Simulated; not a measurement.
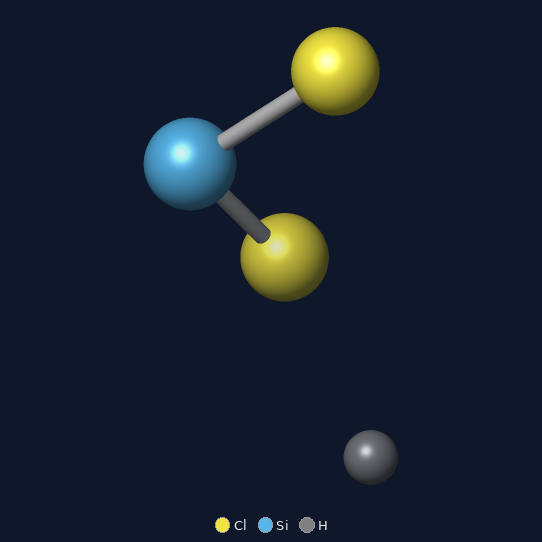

The species has charge −1 and is a spin singlet. Computed geometry: PBE0-D4/def2-TZVPD optimisation. No frequency run is at hand to confirm it as a minimum. Level of theory: RKS PBE0-D4/def2-TZVPPD.

Question: Estimate the HOMO energy (Kohn–Sham orbital).

Answer: −0.08 eV.

The PBE0-D4/def2-TZVPPD run behind this (4 atoms in its input) took 2.8 s on 2 threads of Arm Neoverse V1. The host was shared, and the program was a development build.
